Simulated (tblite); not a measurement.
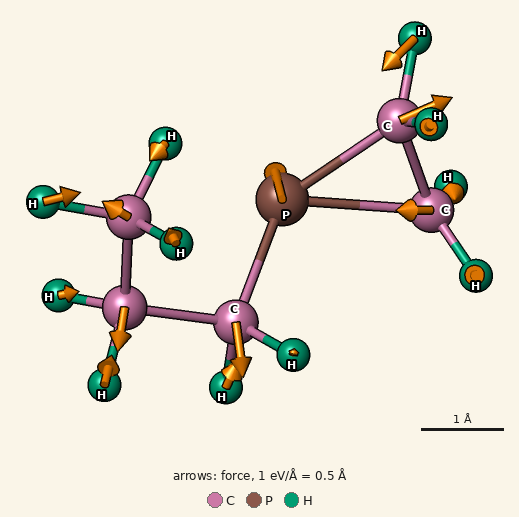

Starting geometry of C$_{5}$H$_{11}$P with the computed forces as orange arrows. A ball-and-stick model, seen at a tilt.

These are results of GFN2-xTB geometry optimisation, gas phase (tblite 0.8.0), not measurements. 

> Is this structure relaxed? If not, where do the atoms go?

It isn't relaxed: the largest force vector, on the P atom, is 2.15 eV/Å. The final displacements have little in common with the starting forces (cosine between the two patterns 0.30). The energy falls by 0.726 eV in 80 geometry steps. The largest move after the best rigid fit is that of an H atom, 0.60 Å. By element the largest moves are H 0.60 Å, P 0.30 Å, C 0.27 Å. Near-neighbour distances that change, for instance: C–P 1.885 → 1.842 Å, C–H 1.124 → 1.082 Å, C–H 1.135 → 1.093 Å, C–P 1.845 → 1.874 Å. Among the angles between lasting bonds that change: C–P–C 121.7° → 100.1°, C–P–C 110.6° → 98.6°, H–C–H 120.4° → 113.3°. Cost: 0.45 s on 1 thread of Arm Neoverse V1, with other jobs on the host.
